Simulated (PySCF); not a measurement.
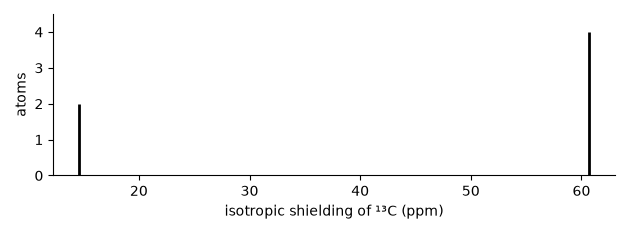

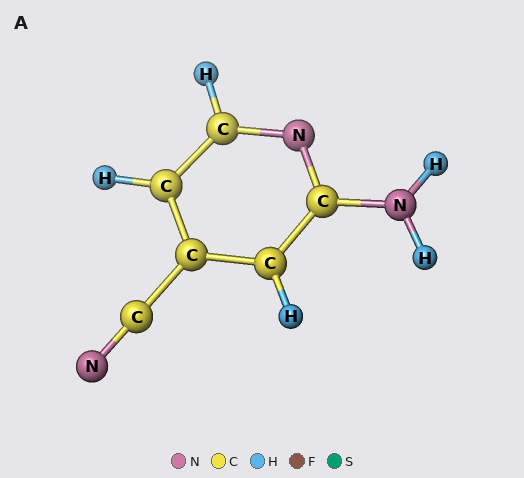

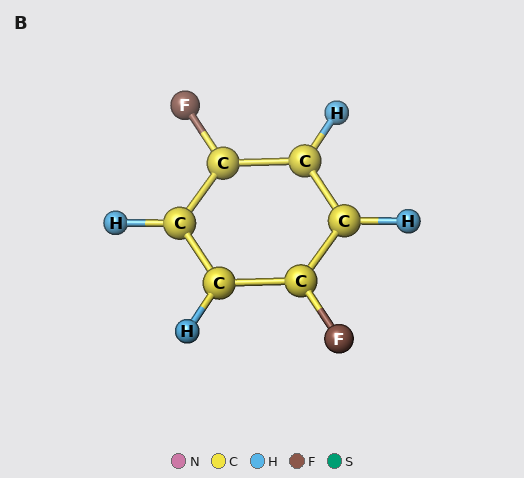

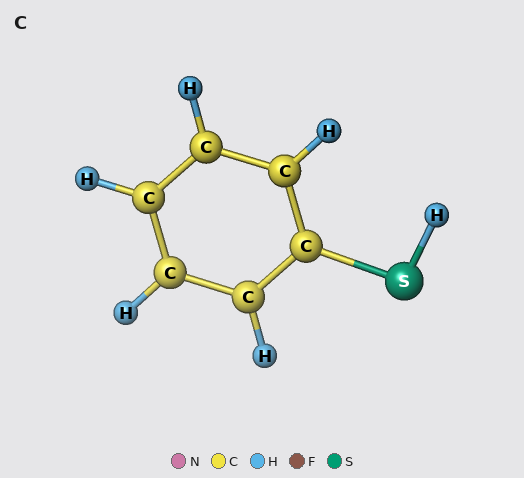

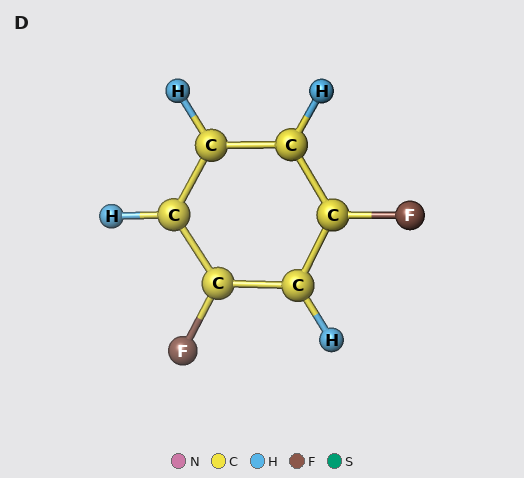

The sticks are computed shieldings of one of the molecules, for one fixed geometry (PBE0-D3(BJ)/def2-TZVP) with near-equal lines merged to their mean. Low shielding means a high chemical shift. Method: GIAO PBE0/pcSseg-2 NMR shielding, non-relativistic, gas phase (PySCF 2.14.0).

**Which molecule gives this pattern?**

B, `Fc1ccc(F)cc1`. Its 6 C atoms give lines at 14.6 (2 atoms), 60.7 (4 atoms) ppm.

Run times: 4 timed runs behind this (PBE0/pcSseg-2 NMR shielding; inputs of 12 to 14 atoms) needed 26 to 53 s of wall time each, on 2 threads of various AMD EPYC and Intel Xeon processors. The hosts were shared, so the times are rough.
